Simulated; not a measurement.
**doublet NH3S+: levels of theory compared**

We compute a comparison of 4 runs (U-wB97X/STO-3G, UB2PLYP/STO-3G, UCAM-B3LYP/STO-3G, UCCSD/STO-3G) of doublet NH3S+. 

The results are computed with an electronic-structure code.

57 further runs of the same task are left out: 2 that didn't finish, 55 set aside as unsound or not needed.

### Step 1. The system as given

NH3S+ has 5 atoms, charge +1, and is taken as a doublet. SMILES of the parent species: `NS`. The shape is that of a GFN2-xTB optimisation. This is one conformer, not always the lowest. That shape belongs to the parent species and isn't relaxed for this state.

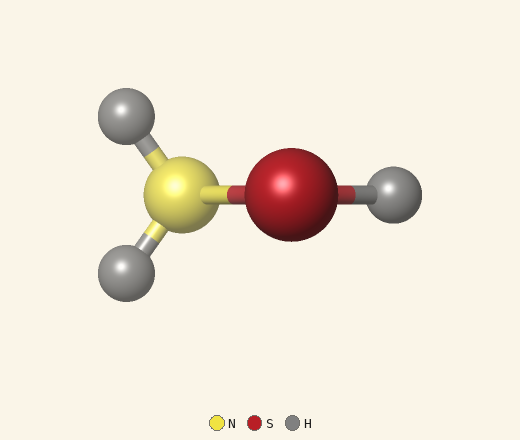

The structure, seen from a chosen angle (nitrogen yellow, sulfur red, hydrogen grey).

### Step 2. A single-point energy at U-wB97X/STO-3G (run 1)

run.yaml reads:

```yaml
crystal:
  periodic: [false, false, false]
  atoms:
    - {symbol: N, position_ang: [-0.162760, -0.507400, -0.231700]}
    - {symbol: S, position_ang: [0.168270, 0.954370, 0.610330]}
    - {symbol: H, position_ang: [0.015040, -1.300690, 0.375430]}
    - {symbol: H, position_ang: [-1.135990, -0.524720, -0.519210]}
    - {symbol: H, position_ang: [1.115440, 1.378440, -0.234860]}
basis:
  gaussian:
    orbitals: STO-3G
total_charge: 1
magnetization:
  spin_polarized: true
  initial_magnetization: 1
hamiltonian:
  xc: {name: wB97X}
accuracy: high
```

The run is started by

```console
$ dft run run.yaml --threads 1 --pin off --max-ram 2610MiB --events-out events.jsonl --progress --plain --runs-dir runs
```

Standard output:

```text
Warning: RAYON_NUM_THREADS=1 ignored (pool sized by the plan → 1); use --threads N
Functional definition: wB97X
  name "wB97X"
  parameter omega = 0.3/bohr
  parameter cx = 0.157706
  parameter cx1 = 0.726479
  parameter cx2 = 1.04760
  parameter cx3 = -5.70635
  parameter cx4 = 13.2794
  parameter css1 = -4.33879
  parameter css2 = 18.2308
  parameter css3 = -31.7430
  parameter css4 = 17.2901
  parameter cos1 = 2.37031
  parameter cos2 = -11.3995
  parameter cos3 = 6.58405
  parameter cos4 = -3.78132
  exchange = spin_sum(e_x_unif_sr(omega)*poly(b97_u_x, 1 - cx, cx1, cx2, cx3, cx4)) + cx*exact_x_sr(omega)
      + exact_x_lr(omega)
  correlation = spin_sum(e_c_pw_same_spin*poly(b97_u_same, 1, css1, css2, css3, css4))
      + integral(e_c_pw_opposite_spin*poly(b97_u_opposite, 1, cos1, cos2, cos3, cos4))
289 factors; integrals over basis functions are off by at most 1.1e-8 eV
127 factors; integrals over basis functions are off by at most 5.4e-10 eV
mean field evaluation 1: about -12223.2204 eV, gradient 1.8e1 eV
mean field evaluation 2: about -12224.5631 eV, gradient 1.1e1 eV
mean field evaluation 4: about -12225.3021 eV, gradient 1.8e-1 eV
mean field evaluation 8: about -12225.2857 eV, gradient 2.2e-2 eV
mean field evaluation 16: about -12225.3602 eV, gradient 6.9e-1 eV
mean field evaluation 32: about -12225.3557 eV, gradient 2.8e-3 eV
mean field -12225.36243278 eV, -449.2737827564 hartree, gradient 1.9e-8 eV, S^2 0.753824; 2 other end points of the search recorded, 0 dependent functions left out
reference -12225.36243133 eV, -449.2737827031 hartree; 13, 12 occupied and 4, 5 virtual orbitals, 289 factors
Total energy: -12225.36243133 eV, -449.2737827031 hartree
```

Run time: 16 s. Hardware: 1 thread of Arm Neoverse V1, shared host; peak memory 0.36 GiB.

### Step 3. A single-point energy at UB2PLYP/STO-3G (run 2)

run.yaml reads:

```yaml
crystal:
  periodic: [false, false, false]
  atoms:
    - symbol: N
      position_ang: [-0.162760, -0.507400, -0.231700]
    - symbol: S
      position_ang: [0.168270, 0.954370, 0.610330]
    - symbol: H
      position_ang: [0.015040, -1.300690, 0.375430]
    - symbol: H
      position_ang: [-1.135990, -0.524720, -0.519210]
    - symbol: H
      position_ang: [1.115440, 1.378440, -0.234860]
basis:
  gaussian: {orbitals: STO-3G}
total_charge: 1
magnetization: {spin_polarized: true, initial_magnetization: 1}
hamiltonian: {xc: {name: B2PLYP}}
correlation: {frozen_orbitals: {H: 0, "N": 1, S: 5}}
accuracy: high
```

The run is started by

```console
$ dft run run.yaml --threads 1 --pin off --max-ram 2610MiB --events-out events.jsonl --progress --plain --runs-dir runs
```

Standard output:

```text
Warning: RAYON_NUM_THREADS=1 ignored (pool sized by the plan → 1); use --threads N
Functional definition: B2PLYP
  name "B2PLYP"
  parameter a = 0.53
  parameter c = 0.27
  exchange = (1 - a)*b88_x + a*exact_x
  correlation = (1 - c)*lyp_c + c*(mp2_os + mp2_ss)
289 factors; integrals over basis functions are off by at most 1.1e-8 eV
mean field evaluation 1: about -12215.8922 eV, gradient 1.9e1 eV
mean field evaluation 2: about -12215.9122 eV, gradient 1.9e1 eV
mean field evaluation 4: about -12217.7881 eV, gradient 7.9e0 eV
mean field evaluation 8: about -12218.2611 eV, gradient 5.5e-2 eV
mean field evaluation 16: about -12218.2606 eV, gradient 7.4e-4 eV
mean field evaluation 32: about -12218.0898 eV, gradient 5.9e-1 eV
mean field -12218.26057498 eV, -449.0127942961 hartree, gradient 3.5e-8 eV, S^2 0.754018; 2 other end points of the search recorded, 0 dependent functions left out
6 core orbitals not correlated: weight in the atoms' cores, before any rotation towards them, 1.000 or more for the frozen orbitals, at most 0.000 for the correlated occupied ones
reference -12218.26059167 eV, -449.0127949094 hartree; 7, 6 occupied and 4, 5 virtual orbitals, 289 factors
second order -2.48776499 eV of doubles, -0.00000000 eV of singles
Total energy: -12218.93228822 eV, -449.0374793022 hartree
```

It took 2 s on 1 thread of Arm Neoverse V1, shared host; peak memory 0.12 GiB.

### Step 4. A single-point energy at UCAM-B3LYP/STO-3G (run 3)

input.yaml reads:

```yaml
crystal:
  periodic: [false, false, false]
  atoms:
    - symbol: "N"
      position_ang: [-0.162760, -0.507400, -0.231700]
    - symbol: S
      position_ang: [0.168270, 0.954370, 0.610330]
    - symbol: H
      position_ang: [0.015040, -1.300690, 0.375430]
    - symbol: H
      position_ang: [-1.135990, -0.524720, -0.519210]
    - symbol: H
      position_ang: [1.115440, 1.378440, -0.234860]
basis:
  gaussian: {orbitals: STO-3G}
total_charge: 1
magnetization: {spin_polarized: true, initial_magnetization: 1}
hamiltonian: {xc: {name: CAM-B3LYP}}
accuracy: high
```

The run is started by

```console
$ dft run input.yaml --threads 1 --pin off --max-ram 2610MiB --events-out events.jsonl --progress --plain --runs-dir runs
```

Standard output:

```text
Warning: RAYON_NUM_THREADS=1 ignored (pool sized by the plan → 1); use --threads N
Functional definition: CAM-B3LYP
  name "CAM-B3LYP"
  parameter alpha = 0.19
  parameter beta = 0.46
  parameter omega = 0.33/bohr
  parameter ac = 0.81
  exchange = (1 - alpha - beta)*b88_x + beta*b88_x_sr(omega) + alpha*exact_x + beta*exact_x_lr(omega)
  correlation = (1 - ac)*vwn5_c + ac*lyp_c
289 factors; integrals over basis functions are off by at most 1.1e-8 eV
135 factors; integrals over basis functions are off by at most 8.6e-10 eV
mean field evaluation 1: about -12221.5979 eV, gradient 2.0e1 eV
mean field evaluation 2: about -12214.4224 eV, gradient 3.7e1 eV
mean field evaluation 4: about -12224.1423 eV, gradient 3.4e0 eV
mean field evaluation 8: about -12224.2134 eV, gradient 8.8e-2 eV
mean field evaluation 16: about -12224.2786 eV, gradient 2.3e0 eV
mean field evaluation 32: about -12224.2400 eV, gradient 8.3e-1 eV
mean field -12224.31443299 eV, -449.2352694746 hartree, gradient 1.7e-8 eV, S^2 0.754110; 2 other end points of the search recorded, 0 dependent functions left out
reference -12224.31444557 eV, -449.2352699369 hartree; 13, 12 occupied and 4, 5 virtual orbitals, 289 factors
Total energy: -12224.31444557 eV, -449.2352699369 hartree
```

Run time: 3.9 s. Hardware: 1 thread of Arm Neoverse V1, shared host; peak memory 0.12 GiB.

### Step 5. A single-point energy at UCCSD/STO-3G (run 4)

input.yaml reads:

```yaml
crystal:
  periodic: [false, false, false]
  atoms:
    - {symbol: N, position_ang: [-0.162760, -0.507400, -0.231700]}
    - {symbol: S, position_ang: [0.168270, 0.954370, 0.610330]}
    - {symbol: H, position_ang: [0.015040, -1.300690, 0.375430]}
    - {symbol: H, position_ang: [-1.135990, -0.524720, -0.519210]}
    - {symbol: H, position_ang: [1.115440, 1.378440, -0.234860]}
basis:
  gaussian: {orbitals: STO-3G}
total_charge: 1
magnetization: {spin_polarized: true, initial_magnetization: 1}
correlation: {method: ccsd, frozen_orbitals: {H: 0, "N": 1, S: 5}}
accuracy: high
scf: {omitted_lower_state_checks: [cluster_reference, increment]}
```

The run is started by

```console
$ dft run input.yaml --threads 1 --pin off --max-ram 2610MiB --events-out events.jsonl --progress --plain --runs-dir runs
```

Standard output:

```text
Warning: RAYON_NUM_THREADS=1 ignored (pool sized by the plan → 1); use --threads N
[... 12 lines left out ...]
6 core orbitals not correlated: weight in the atoms' cores, before any rotation towards them, 1.000 or more for the frozen orbitals, at most 0.000 for the correlated occupied ones
[... 31 lines left out ...]
Total energy: -12203.74389131 eV, -448.4793160110 hartree
Checks for a lower state left out: cluster_reference, increment
```

Run time: 0.22 s. Hardware: 1 thread of Arm Neoverse V1, shared host.

### Step 6. Overview of the runs

```csv
run,level,frozen core orbitals,energy (Eh),⟨S²⟩,wall time
1,U-wB97X/STO-3G,–,-449.273783,0.754,16 s
2,UB2PLYP/STO-3G,6,-449.037479,0.754,2 s
3,UCAM-B3LYP/STO-3G,–,-449.235270,0.754,3.9 s
4,UCCSD/STO-3G,6,-448.479316,0.761,0.22 s
```

### Step 7. What came out

```
                                          quantity          value
                               run 4: total energy  -448.47932 Eh
run 4: correlation energy (6 core orbitals frozen)      -96.1 mEh
          run 4: ⟨S²⟩ of the reference determinant          0.761
                              run 4: T1 diagnostic          0.012
```

**Reading.** Totals of different functionals can't be ranked against each other. In runs 1, 2, 3, 4 the basis is minimal, so the values are rough. All runs together took 22 s, the longest 16 s.
